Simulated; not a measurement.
## The 1T-NiTe2 bilayer (AA) between two gates

How do the bands of the 1T-NiTe2 bilayer (AA) follow a displacement field between two gates?

Method: plane-wave DFT, PBE-D3(BJ), built-in PAW.

### Step 1. Starting point

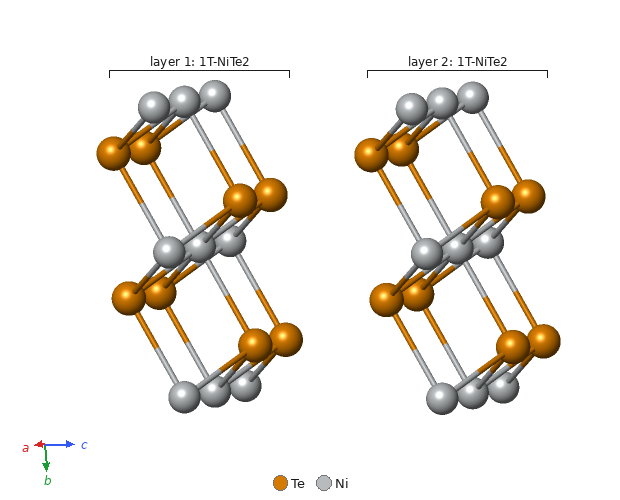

Start, viewed from the side, with the c axis across the page; tellurium orange, nickel light grey. 2×2×1 cells are drawn. Some periodic images of atoms are drawn too.

The cell holds 6 atoms: 4 Te and 2 Ni. Cell: a = 3.780 Å, b = 3.780 Å, c = 47.608 Å, α = 90.0°, β = 90.0°, γ = 120.0°. Regions: layer 1: 1T-NiTe2, 3 atoms (2 Te and 1 Ni); layer 2: 1T-NiTe2, 3 atoms (2 Te and 1 Ni). Vacuum lies along c.

### Step 2. Relaxation

The starting cell is a guess, so the in-plane lattice and the atoms are relaxed first, with the slab cut off from its images along the normal.

Contents of input.yaml:

```yaml
crystal:
  lattice:
    - [3.78, 0.0, 0.0]
    - [-1.89, 3.2735760263, 0.0]
    - [0.0, 0.0, 47.6079233207]
  atoms:
    - { symbol: Te, position: [0.6666666667, 0.3333333333, 0.4127464218] }
    - { symbol: Ni, position: [0.0, 0.0, 0.4390441627] }
    - { symbol: Te, position: [0.3333333333, 0.6666666667, 0.4653419035] }
    - { symbol: Te, position: [0.6666666667, 0.3333333333, 0.5346580965] }
    - { symbol: Ni, position: [0.0, 0.0, 0.5609558373] }
    - { symbol: Te, position: [0.3333333333, 0.6666666667, 0.5872535782] }
  periodic: [true, true, false]
kpoints:
  mp_grid: { grid: [12, 12, 1] }
hamiltonian:
  xc: pbe
  dispersion: d3bj
scf:
  occupations: { method: fermi_dirac, width: 0.05 }
  convergence: { dr2_threshold: 1.0e-09 }
relax:
  f_tol: 0.004
  max_steps: 90
  cell: {}
output:
  write_potential: true
  write_density: true
  volumetric_format: npy
```

On the command line:

```sh
$ dft run input.yaml --threads 4 --pin off --max-ram 16384MiB --backend cpu --events-out ev --progress --plain --runs-dir out
```

Numbers of over 12 decimals in the logs are rounded to 6 here.

Output:

```text
Warning: relax.cell: scf.convergence.dr2_threshold = 1e-9 eV is looser than the 1.79008263972e-10 eV advised for a relaxation that steers and ends on the stress (1e-10 eV for each atom of the cell: 6, times the square of relax.cell.stress_2d_tol = 0.05 N/m over 18.3 Å (the atoms' height at the walk's start and 5 Å past either face), 2.731e-2 GPa, over a crystal's default 0.05). What an SCF threshold leaves in a stress goes as its square root, and in the free energy as the threshold itself, and one threshold admits the most on a small cell: [figures from the program's tests cut] Set scf.convergence.dr2_threshold to 1.79008263972e-10 eV or tighter. [rest of the remark cut]
Engine: dft, aarch64-unknown-linux-gnu
Pseudopotentials: kind: paw
Pseudopotential: Te, paw, valence charge 16, recommended cutoff 420 eV (normal), Te.paw
Pseudopotential: Ni, paw, valence charge 18, recommended cutoff 420 eV (normal), Ni.paw
Functional definition: PBE
  parameter kappa = 0.804
  parameter beta = 0.066725
  exchange = pbe_x(kappa = kappa, mu = beta*pi^2/3)
  correlation = pbe_c(beta = beta)
Crystal: 6 atoms, lattice volume = 589.106 Å³
Basis set: ecut = 420 eV, 11571 PW (Γ), exchange–correlation on 54×54×640 points (8 copies of the dense FFT grid, shifted against one another)
Bands: 60, of which v1, the nominal top of the filled ones, is band 50 counted from 1 (49 counted from 0)
Symmetry: 12 space group operations
Space group: P-3m1 (ITA 164), of the structure as read, at distance tolerance 8.4e-5 Å
k-points: 19 of 144
Non-local potential: Te, projectors of the file, l = 0: 2, l = 1: 2, l = 2: 2, l = 3: 2
Non-local potential: Ni, projectors of the file, l = 0: 3, l = 1: 2, l = 2: 3, l = 3: 1
PAW form: soft (Blöchl's): semilocal exchange-correlation on the pseudo side does not see the compensation charge
PAW one-centre angular grid: Te, 590 points (default); XC on 64 Gauss nodes
PAW one-centre angular grid: Ni, 590 points (default); XC on 64 Gauss nodes
Initial density: superposition of atomic densities (neutral atoms: chi_scale 0, normalization atom), corrected by the library's trained network
Initial wavefunctions: pseudopotential atomic-orbital guess
Functional: x = pbe(κ = 0.804, μ = 0.219515), c = pbe(β = 0.066725)
SCF iter   1: F=—  HF=-39602.431913 eV  |F-HF|=—  |Δ(HF+E_count)|=         —  Δρ=1.75e-3  dr2=2.22e-2  ethr=1.77e-3  ⟨swp⟩=16.8  Hψ=7210  notcnv=0  defer=20
preconditioner: auto → LDOS  [metal: Δε(μ)=0.027 eV  Ē_g=8.049 eV  σ=0.050 eV  W_gap=0.13  n_scr=96 (ndim 8)  ℏωp=10.1 eV  f_vac=0.744  D(μ)=3.82/eV (n_scr^D=16)  β→1.0]
SCF iter   2: F=—  HF=-39602.423078 eV  |F-HF|=—  |Δ(HF+E_count)|=   8.84e-3  Δρ=9.89e-4  dr2=4.00e-3  ethr=2.22e-5  ⟨swp⟩=4.3  Hψ=3143  notcnv=0  defer=35
SCF iter   3: F=—  HF=-39602.423463 eV  |F-HF|=—  |Δ(HF+E_count)|=   3.85e-4  Δρ=6.37e-4  dr2=1.96e-3  ethr=4.00e-6  ⟨swp⟩=3.2  Hψ=2082  notcnv=0  defer=35
SCF iter   4: F=—  HF=-39602.423322 eV  |F-HF|=—  |Δ(HF+E_count)|=   1.41e-4  Δρ=1.93e-4  dr2=3.12e-4  ethr=1.96e-6  ⟨swp⟩=2.0  Hψ=1406  notcnv=0  defer=35
SCF iter   5: F=—  HF=-39602.423288 eV  |F-HF|=—  |Δ(HF+E_count)|=   3.41e-5  Δρ=7.41e-5  dr2=3.39e-5  ethr=3.12e-7  ⟨swp⟩=2.2  Hψ=1745  notcnv=0  defer=35
SCF iter   6: F=—  HF=-39602.423281 eV  |F-HF|=—  |Δ(HF+E_count)|=   6.90e-6  Δρ=1.41e-5  dr2=1.57e-6  ethr=3.39e-8  ⟨swp⟩=3.0  Hψ=1776  notcnv=0  defer=35
SCF iter   7: F=—  HF=-39602.423332 eV  |F-HF|=—  |Δ(HF+E_count)|=   5.12e-5  Δρ=1.30e-5  dr2=7.38e-7  ethr=1.57e-9  ⟨swp⟩=3.0  Hψ=2291  notcnv=0  defer=35
SCF iter   8: F=—  HF=-39602.423332 eV  |F-HF|=—  |Δ(HF+E_count)|=   9.66e-8  Δρ=1.57e-6  dr2=2.43e-8  ethr=7.38e-10  ⟨swp⟩=2.7  Hψ=1840  notcnv=0  defer=35
SCF iter   9: F=—  HF=-39602.423333 eV  |F-HF|=—  |Δ(HF+E_count)|=   3.10e-7  Δρ=6.49e-7  dr2=2.02e-9  ethr=2.43e-11  ⟨swp⟩=3.2  Hψ=2389  notcnv=0  defer=35
SCF iter  10: F=-39602.423333 eV  HF=-39602.423333 eV  |F-HF|=5.28e-9  |Δ(HF+E_count)|=   1.26e-7  Δρ=3.83e-7  dr2=6.86e-10  ethr=1.00e-12  ⟨swp⟩=11.8  Hψ=8097  notcnv=0
SCF 1 converged in 10 iterations: F = -39602.423333 eV  dr2 = 6.86e-10
  greatest PAW one-centre occupation: 1.001 electrons in one spin orbital (limit 2), on the Ni atom at site 4 (counted from 0), in its partial waves of l = 1
relax step   1: F+E_penalty+E_count = -39602.42333274 eV  Δ(F+E_penalty+E_count) = +0.000e0 eV  max|allowed force component| = 1.071e0 eV/Å  Δτ_max = 0.0000 Å  P = +4.187 N/m  Ω = 589.106 Å³  fix = [c, alpha, beta]  reactions: c +0.000 N/m  (10 SCF iters, accepted)
Crystal: 6 atoms, lattice volume = 586.528 Å³
Basis set: ecut = 420 eV, 11511 PW (Γ), exchange–correlation on 54×54×640 points (8 copies of the dense FFT grid, shifted against one another)
Initial density: handed on by an earlier stage of this run
Initial wavefunctions: those handed on with the density
iter 1 solved again at ethr=7.79e-5 eV; its pass at ethr=3.10e-3 eV (dr2=7.79e-2 eV) is discarded
SCF iter   1: F=—  HF=-39602.663375 eV  |F-HF|=—  |Δ(HF+E_count)|=         —  Δρ=6.29e-3  dr2=7.65e-2  ethr=7.79e-5  ⟨swp⟩=4.6  Hψ=6850  notcnv=0
preconditioner: auto → LDOS  [metal: Δε(μ)=0.034 eV  Ē_g=7.761 eV  σ=0.050 eV  W_gap=0.17  n_scr=84 (ndim 8)  ℏωp=10.2 eV  f_vac=0.740  D(μ)=4.80/eV (n_scr^D=18)  β→1.0]
SCF iter   2: F=—  HF=-39602.669586 eV  |F-HF|=—  |Δ(HF+E_count)|=   6.21e-3  Δρ=1.66e-3  dr2=1.18e-2  ethr=7.65e-5  ⟨swp⟩=4.3  Hψ=2556  notcnv=0
SCF iter   3: F=—  HF=-39602.667153 eV  |F-HF|=—  |Δ(HF+E_count)|=   2.43e-3  Δρ=1.09e-3  dr2=5.29e-3  ethr=1.18e-5  ⟨swp⟩=3.1  Hψ=2685  notcnv=0
SCF iter   4: F=—  HF=-39602.666956 eV  |F-HF|=—  |Δ(HF+E_count)|=   1.97e-4  Δρ=1.50e-4  dr2=1.07e-4  ethr=5.29e-6  ⟨swp⟩=2.9  Hψ=1873  notcnv=0
SCF iter   5: F=—  HF=-39602.666974 eV  |F-HF|=—  |Δ(HF+E_count)|=   1.77e-5  Δρ=2.95e-4  dr2=3.33e-4  ethr=1.07e-7  ⟨swp⟩=3.9  Hψ=2736  notcnv=0
SCF iter   6: F=—  HF=-39602.666948 eV  |F-HF|=—  |Δ(HF+E_count)|=   2.55e-5  Δρ=5.61e-5  dr2=1.75e-5  ethr=1.07e-7  ⟨swp⟩=3.8  Hψ=2600  notcnv=0  defer=3
SCF iter   7: F=—  HF=-39602.666938 eV  |F-HF|=—  |Δ(HF+E_count)|=   1.01e-5  Δρ=2.25e-5  dr2=2.42e-6  ethr=1.75e-8  ⟨swp⟩=2.6  Hψ=2049  notcnv=0  defer=3
SCF iter   8: F=—  HF=-39602.666999 eV  |F-HF|=—  |Δ(HF+E_count)|=   6.05e-5  Δρ=1.38e-5  dr2=8.43e-7  ethr=2.42e-9  ⟨swp⟩=2.5  Hψ=1633  notcnv=0  defer=3
SCF iter   9: F=—  HF=-39602.666998 eV  |F-HF|=—  |Δ(HF+E_count)|=   2.59e-7  Δρ=3.88e-6  dr2=7.13e-8  ethr=8.43e-10  ⟨swp⟩=2.0  Hψ=1494  notcnv=0  defer=4
SCF iter  10: F=—  HF=-39602.666999 eV  |F-HF|=—  |Δ(HF+E_count)|=   4.96e-7  Δρ=5.26e-7  dr2=1.12e-9  ethr=7.13e-11  ⟨swp⟩=2.5  Hψ=1954  notcnv=0  defer=4
[...]
relax step   5: F+E_penalty+E_count = -39602.76218142 eV  Δ(F+E_penalty+E_count) = -4.306e-3 eV  max|allowed force component| = 4.936e-2 eV/Å  Δτ_max = 0.0433 Å  P = +0.392 N/m  Ω = 592.350 Å³  energy of the carried Pulay correction = -1.712e-4 eV  fix = [c, alpha, beta]  reactions: c +0.000 N/m  (10 SCF iters, accepted)
[...]
relax step   6: F+E_penalty+E_count = -39602.76277349 eV  Δ(F+E_penalty+E_count) = -5.921e-4 eV  max|allowed force component| = 5.053e-3 eV/Å  Δτ_max = 0.0041 Å  P = -0.002 N/m  Ω = 593.676 Å³  energy of the carried Pulay correction = -2.409e-4 eV  fix = [c, alpha, beta]  reactions: c -0.000 N/m  (8 SCF iters, accepted)
[...]
relax step   7: F+E_penalty+E_count = -39602.76277406 eV  Δ(F+E_penalty+E_count) = -5.723e-7 eV  max|allowed force component| = 1.522e-3 eV/Å  Δτ_max = 0.0010 Å  P = +0.006 N/m  Ω = 593.760 Å³  energy of the carried Pulay correction = -2.453e-4 eV  fix = [c, alpha, beta]  reactions: c +0.000 N/m  (5 SCF iters, accepted)
Initial wavefunctions: pseudopotential atomic-orbital guess (no wavefunctions were taken with the density)
iter 1 solved again at ethr=1.90e-6 eV; its pass at ethr=3.10e-3 eV (dr2=1.90e-3 eV) is discarded
SCF iter   1: F=—  HF=-39602.758736 eV  |F-HF|=—  |Δ(HF+E_count)|=         —  Δρ=8.20e-5  dr2=1.11e-6  ethr=1.90e-6  ⟨swp⟩=5.5  Hψ=10957  notcnv=0
eigensolver tolerance schedule: the retry pair's looser diagonalisation over-reported the residual by 1713.43 of it (diagonalisation noise at an unbounded share of the residual, at the tolerance the schedule requests for it); recorded, not acted on — ethr = c·dr2/N_el stays at c = 1.0e-1
preconditioner: auto → LDOS  [metal: Δε(μ)=0.008 eV  Ē_g=7.904 eV  σ=0.050 eV  W_gap=0.04  n_scr=96 (ndim 8)  ℏωp=10.1 eV  f_vac=0.752  D(μ)=4.11/eV (n_scr^D=16)  β→1.0]
SCF iter   2: F=—  HF=-39602.763011 eV  |F-HF|=—  |Δ(HF+E_count)|=   4.27e-3  Δρ=6.79e-6  dr2=5.15e-7  ethr=1.11e-9  ⟨swp⟩=5.0  Hψ=4062  notcnv=0  defer=5
SCF iter   3: F=—  HF=-39602.762991 eV  |F-HF|=—  |Δ(HF+E_count)|=   1.94e-5  Δρ=1.29e-5  dr2=6.61e-7  ethr=5.15e-10  ⟨swp⟩=3.0  Hψ=2471  notcnv=0  defer=6
SCF iter   4: F=—  HF=-39602.762994 eV  |F-HF|=—  |Δ(HF+E_count)|=   2.37e-6  Δρ=3.44e-6  dr2=6.05e-8  ethr=5.15e-10  ⟨swp⟩=2.1  Hψ=1527  notcnv=0  defer=6
SCF iter   5: F=—  HF=-39602.763011 eV  |F-HF|=—  |Δ(HF+E_count)|=   1.77e-5  Δρ=1.64e-6  dr2=1.06e-8  ethr=6.05e-11  ⟨swp⟩=3.1  Hψ=1714  notcnv=0  defer=6
iter 6 met the thresholds in force, and the SCF goes on: an eigenvalue changes by 3.94 meV, over its tolerance of 1.06 meV (output.eigenvalues, Limitations)
SCF iter   6: F=-39602.763012 eV  HF=-39602.763012 eV  |F-HF|=5.62e-8  |Δ(HF+E_count)|=   5.43e-7  Δρ=1.99e-7  dr2=4.66e-10  ethr=1.00e-12  ⟨swp⟩=19.7  Hψ=10150  notcnv=0
iter 7 met the thresholds in force, and the SCF goes on: an eigenvalue changes by 2.57 meV, over its tolerance of 1.09 meV (output.eigenvalues, Limitations)
SCF iter   7: F=-39602.763012 eV  HF=-39602.763012 eV  |F-HF|=4.19e-8  |Δ(HF+E_count)|=   1.53e-8  Δρ=3.48e-7  dr2=4.94e-10  ethr=1.00e-12  ⟨swp⟩=9.6  Hψ=7784  notcnv=0
Mixer restart at iter 7: flushing history
SCF iter   8: F=-39602.763012 eV  HF=-39602.763012 eV  |F-HF|=6.11e-8  |Δ(HF+E_count)|=   4.68e-8  Δρ=3.58e-6  dr2=6.23e-8  ethr=1.00e-12  ⟨swp⟩=3.1  Hψ=2204  notcnv=0  κ⁻¹=1.0e0(r=1)
SCF iter   9: F=-39602.763012 eV  HF=-39602.763012 eV  |F-HF|=4.07e-10  |Δ(HF+E_count)|=   5.57e-9  Δρ=6.69e-8  dr2=1.98e-10  ethr=1.00e-12  ⟨swp⟩=11.4  Hψ=8196  notcnv=0
SCF 8 converged in 9 iterations: F = -39602.763012 eV  dr2 = 1.98e-10
relax step   8: F+E_penalty+E_count = -39602.76301186 eV  Δ(F+E_penalty+E_count) = -2.378e-4 eV  max|allowed force component| = 1.500e-3 eV/Å  Δτ_max = 0.0000 Å  P = +0.004 N/m  Ω = 593.760 Å³  fix = [c, alpha, beta]  reactions: c +0.000 N/m  stress off target by 3.97e-3 N/m on what of the cell is left free  SCF on the basis re-selected at this cell (its energy is not comparable with the rows above)  (9 SCF iters)
basis re-selected at this cell: Δ(F+E_penalty+E_count) = -2.378e-4 eV, ΔP = -0.002 N/m vs the last step (what re-selecting the basis moved, of the pressure what is left beyond the Pulay correction that the steps carried, after the strain that the cell walked since its last selection, with what the two solves' SCF thresholds leave and, on support functions, any second-order correction that the steps lacked; it is no m [...]
WARN: The output density's exchange-correlation potential varies sharply where the density is thin. Do not read a vacuum level from v_tot or v_xc, or from such a field of the output density. On a cell that repeats whose density bears no net charge and no dipole along the vacuum's axis use v_es (v_loc + v_h of the components); under efield.dipole_correction with no amplitude use v_es + v_field, which holds any externa [...]
SCF converged after 9 iterations
an eigenvalue changed by more than its tolerance at an iteration that met the thresholds in force, so the SCF went on 2 times, its first undamped step at iteration 7: the last check found none over its tolerance
Free energy (F): -39602.763012 eV
Harris-Foulkes:  -39602.763012 eV  (|F-HF|=4.07e-10)
Internal energy: -39602.729149 eV  (E = F + TS)
E sigma→0 (E₀):  -39602.746080 eV
Entropy (-TS):   -0.033863 eV (-5.644 meV/atom)
Fermi energy:    -4.546603 eV
--- Per-component energies (eV) ---
  E_band       = -3321.054187
  E_kinetic    = 1292.499723
  E_local      = -638600.989889  (includes V_loc(G=0)·N_el)
  E_nonlocal   = 33.450286
  E_hartree    = 318584.802585
  E_xc         = -668.023875
  E_vxc        = -637.045746  (∫ρ·V_xc dr)
  E_paw        = -21913.426022  (= ΣΔE_a)
  E_vpaw       = -2578.580930  (= ΣTr[D̂ρ^β])
  E_aug_tail   = 0.000178  (compensation charges beyond the density's cutoff)
  E_ewald      = 301671.388916
  E_disp       = -2.431050  (pairwise vdW)
  E_smearing   = -0.033863  (= −TS)
  E_closure    = 0.000000  (closes the sum)
  Σ components = -39602.763012   (vs F -39602.763012, Δ=0.00e0)
--- Forces (eV/Å), atoms counted from 1 ---
  atom   1  Te    -0.00000000    -0.00000000    -0.00006068
  atom   2  Ni     0.00000000    -0.00000000    -0.00107470
  atom   3  Te     0.00000000     0.00000000     0.00150033
  atom   4  Te     0.00000000    -0.00000000    -0.00150033
  atom   5  Ni     0.00000000     0.00000000     0.00107470
  atom   6  Te     0.00000000     0.00000000     0.00006068
  max |Σ_I F_I| component: 9.49e-20 eV/Å
--- 2D stress c σ (N/m, compression-positive) ---
        0.003972       0.000000       0.000000
       -0.000000       0.003972       0.000000
        0.000000       0.000000       0.000000
  P = ½ c Tr σ = 0.0040 N/m
--- Band table (eV; the first three rows and the last of 19) ---
  k-point 0: bands = [... 46 lower, -4.5168, -4.1264, -4.1264, -3.3501, -3.1850, -3.1850, -2.8284, -2.8284, ... 6 higher]
  k-point 1: bands = [... 46 lower, -4.7206, -4.6442, -4.2880, -3.7011, -3.2635, -3.2289, -3.0619, -2.7941, ... 6 higher]
  k-point 2: bands = [... 46 lower, -5.1656, -5.0830, -4.7137, -4.6455, -3.9927, -3.3453, -2.9559, -2.7481, ... 6 higher]
  k-point 18: bands = [... 46 lower, -6.3098, -6.3098, -6.0859, -6.0859, -4.6364, -4.6364, -3.2414, -3.2414, ... 6 higher]
  the weakly bound empty levels are not read free of the cell's end (no_gap_told)
--- Relaxed structure (7 steps of the walk, 7 accepted, 1 SCFs on fresh bases) ---
  F+E_penalty+E_count = -39602.76301186 eV   max|allowed force component| = 1.500e-3 eV/Å   (the final SCF, on the basis selected at the relaxed cell)
  cell:  # Å, volume = 593.7600 Å³
    - [3.794902, 0, 0]
    - [-1.897451, 3.286481, 0]
    - [0, 0, 47.6079233207]
  atoms:
    - { symbol: Te, position: [0.666667, 0.333333, 0.416928] }
    - { symbol: Ni, position: [0, 0, 0.445549] }
    - { symbol: Te, position: [0.333333, 0.666667, 0.473093] }
    - { symbol: Te, position: [0.666667, 0.333333, 0.526907] }
    - { symbol: Ni, position: [0, 0, 0.554451] }
    - { symbol: Te, position: [0.333333, 0.666667, 0.583072] }
```

Wall time 99 s (4 threads of Arm Neoverse V1, shared host); peak memory 1.5 GiB.

This run has no spin polarisation, although Ni can carry a moment.

Relaxation path:

```tsv
step	energy less that of the first step (eV)	largest force component (eV/Å)	volume (Å³)
1	0.0000	1.0705	589.11
2	-0.2437	0.2658	586.53
3	-0.3258	0.1569	582.40
4	-0.3345	0.0788	585.39
5	-0.3388	0.0494	592.35
6	-0.3394	0.0051	593.68
7	-0.3394	0.0015	593.76
8*	-0.3397	0.0015	593.76
```

Relaxation steps marked * repeat the geometry before them on a plane-wave basis chosen anew for their cell, so energy and pressure can jump there.

The run keeps the 12 symmetry operations that it works with, so distortions that break them were not tested.

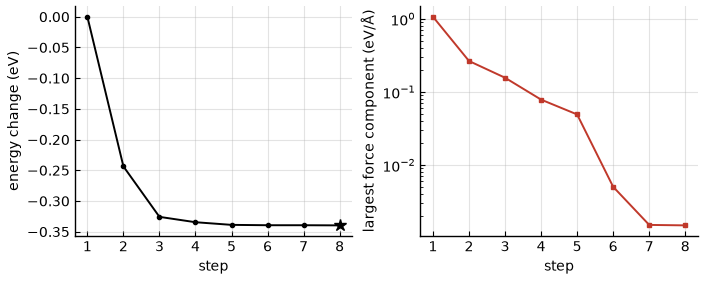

Energy and largest force along the relaxation. Stars mark steps on a basis chosen anew.

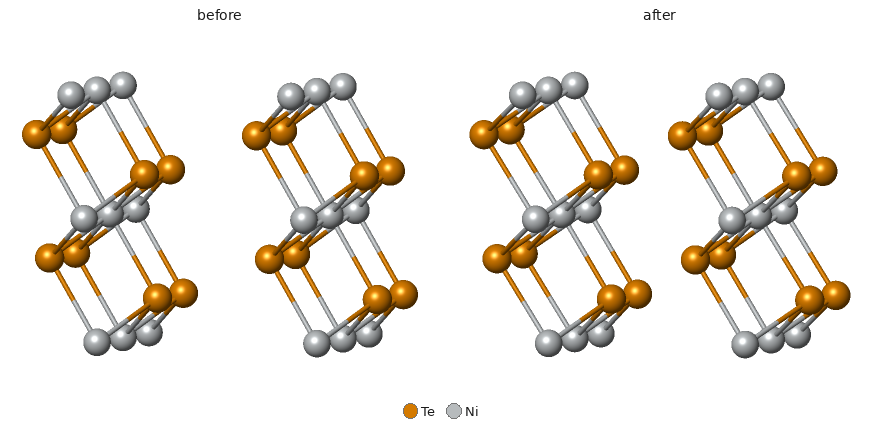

Before and after, at one scale.

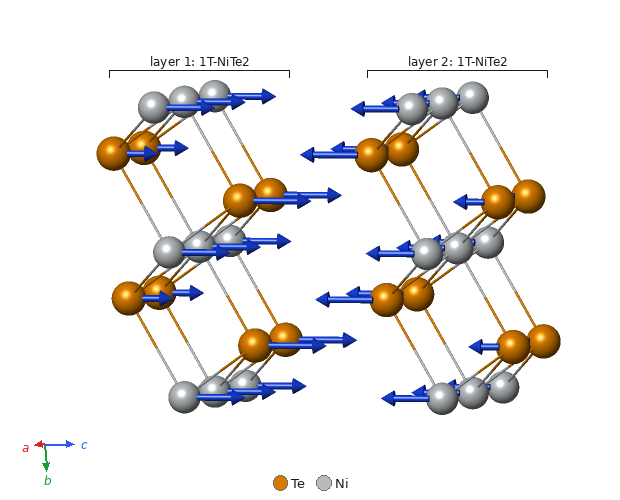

Displacements in the relaxation, exaggerated, measured against the changing cell; the longest in the cell stands for 0.37 Å. 2×2×1 cells are drawn. Some periodic images of atoms are drawn too.

```tsv
cell as run	before	after	change
a (Å)	3.780	3.795	+0.4 %
b (Å)	3.780	3.795	+0.4 %
```

The atoms that moved most (Å, along periodic axes as changes of fractional coordinates times the final cell, across vacuum about the mean position):

```tsv
atom	dx	dy	dz	length
Te3	0.000	0.000	0.369	0.369
Te4	0.000	0.000	-0.369	0.369
Ni5	0.000	0.000	-0.310	0.310
Ni2	0.000	0.000	0.310	0.310
Te1	0.000	0.000	0.199	0.199
Te6	0.000	0.000	-0.199	0.199
```

Final coordinates:

```xyz
6
Lattice="3.7949 0.0000 0.0000 -1.8975 3.2865 0.0000 0.0000 0.0000 47.6079" Properties=species:S:1:pos:R:3
Te    1.8975    1.0955   19.8491
Ni    0.0000    0.0000   21.2117
Te    0.0000    2.1910   22.5230
Te    1.8975    1.0955   25.0849
Ni    0.0000    0.0000   26.3962
Te    0.0000    2.1910   27.7589
```

Numbers from this step:

| Property | Result |
| --- | --- |
| energy at zero smearing | -39602.7461 eV |

The lattice constant a goes from 3.780 to 3.795 Å.

(Continued in part 2 of 3.)

[Logs are printed without paths, hosts, clocks, repeated set-up lines and the standing remarks that a program may print on its own settings, such as how far it seeks lower states.]

[Hosts, paths, dates, database ids (printed as entryN), source tags and the programs' standing remarks are cut or masked in the printed files.]

[Maps of the electrostatic potential energy from the program leave out the sawtooth potential of an applied field or a dipole correction, so their vacuum need not be flat; planar profiles and work functions include it.]
